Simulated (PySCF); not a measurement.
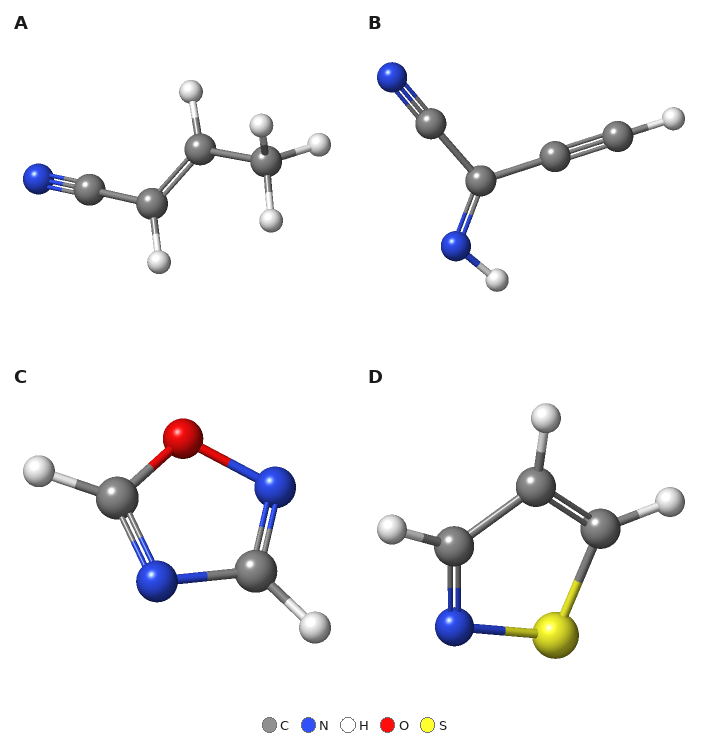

Source: calculation with PySCF.

```xyz
8
charge 0, multiplicity 1
C     1.8006   -0.0068    0.0424
C     0.5955   -0.1227   -0.0066
C    -0.8351   -0.2663   -0.0655
N    -1.4835   -1.3641   -0.0766
C    -1.5798    0.9814   -0.1177
N    -2.1508    1.9870   -0.1597
H     2.8711    0.0929    0.0854
H    -0.8303   -2.1530   -0.0357
```

Which panel shows the molecule in this file?

B. The file holds C4H2N2, `[H]/N=C(\C#C)C#N`.

Run times: 4 timed runs behind this (inputs of 7 to 10 atoms) took 8.4 to 32 s of wall time each, on one thread (processor not recorded).
